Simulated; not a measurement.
# Ti13Be3: the cost of one run

Program: an electronic-structure code. Level of theory: DFT PBE, scalar-relativistic, plane waves, PAW. These are calculated values, not measurements.

### Step 1. The starting structure

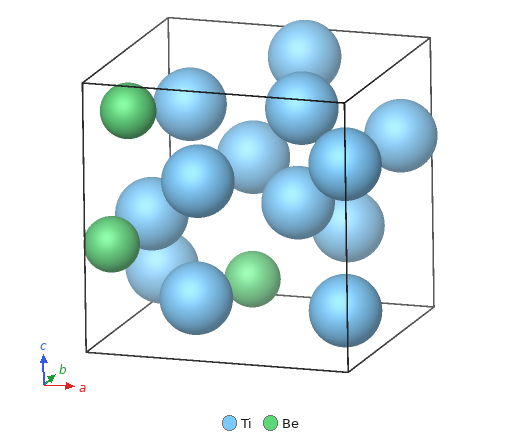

The starting structure, seen slightly off an axis (titanium blue, beryllium green). Each atom of the cell is drawn once.

It is the last frame of an earlier stage of the same melt, run at 2710 K.

Structure file:

```xyz
16
Lattice="6.1453 0.1157 -0.0248 0.1157 6.2830 -0.1350 -0.0248 -0.1350 6.3427" Properties=species:S:1:pos:R:3 pbc="T T T"
Ti    2.0587    1.2497    0.9460
Ti    3.2250    5.8747    5.4638
Ti    2.1424    1.1293    3.7263
Ti    4.1868    6.0345    1.5378
Ti    0.1335    4.9436    0.5462
Ti    2.2326    5.1370    3.2264
Ti    3.8491    3.2846    2.7803
Ti    5.4387    1.7117    0.7948
Ti    0.5169    2.9002    2.3661
Ti    4.0681    2.8822    5.1194
Ti    1.3152    3.2595    4.8966
Ti    5.4383    1.7173    4.2231
Ti    5.6366    5.3892    3.9261
Be    2.4743    4.2456    0.6251
Be    0.8268    0.0676    5.5548
Be    0.3350    0.3721    2.3100
```

### Step 2. A single point on the frame at 2710 K

The electrons keep the Fermi-Dirac width of that temperature.

Contents of input.yaml:

```yaml
crystal:
  lattice:
    - [6.145329, 0.115726, -0.024754]
    - [0.115726, 6.283031, -0.134956]
    - [-0.024754, -0.134956, 6.342707]
  atoms:
    - { symbol: Ti, position: [0.3319363653, 0.1961109706, 0.154611998] }
    - { symbol: Ti, position: [0.5105551349, 0.944576506, 0.8835274643] }
    - { symbol: Ti, position: [0.3475094864, 0.1860687795, 0.5928061752] }
    - { symbol: Ti, position: [0.6644084482, 0.9538993671, 0.2653353883] }
    - { symbol: Ti, position: [0.007277356, 0.788894584, 0.1029303137] }
    - { symbol: Ti, position: [0.3499363827, 0.8224838883, 0.5275474859] }
    - { symbol: Ti, position: [0.6183517145, 0.5210874118, 0.4518432523] }
    - { symbol: Ti, position: [0.8806818676, 0.2590980723, 0.1342563743] }
    - { symbol: Ti, position: [0.0768309596, 0.4684160806, 0.3833062417] }
    - { symbol: Ti, position: [0.6565492544, 0.4642444452, 0.8195732504] }
    - { symbol: Ti, position: [0.2071557113, 0.5318074202, 0.7841319769] }
    - { symbol: Ti, position: [0.8825484579, 0.271569086, 0.675039171] }
    - { symbol: Ti, position: [0.9036968466, 0.8548552743, 0.6407057648] }
    - { symbol: Be, position: [0.3904563561, 0.6709825377, 0.1143539579] }
    - { symbol: Be, position: [0.1375564741, 0.0270584308, 0.8768918639] }
    - { symbol: Be, position: [0.054736043, 0.0660670592, 0.3658186757] }
basis:
  ecutwfc: 420
kpoints:
  mp_grid: { grid: [4, 4, 4] }
hamiltonian:
  xc: pbe
scf:
  occupations: { method: fermi_dirac, width: 0.2335 }
output:
  forces: true
  stress: true
  eigenvalues: true
  populations: true
  write_density: true
  write_potential: true
  elf: true
  volumetric_format: npy
```

The run is started by

```bash
dft run input.yaml --threads 2 --pin off --max-ram 5120MiB --backend cpu --events-out ev --progress --plain --runs-dir out
```

**Question.** How long does this run take on 2 threads of Arm Neoverse V1, shared host, and how much memory does it need?

About 95 s, with a peak of 0.95 GiB.
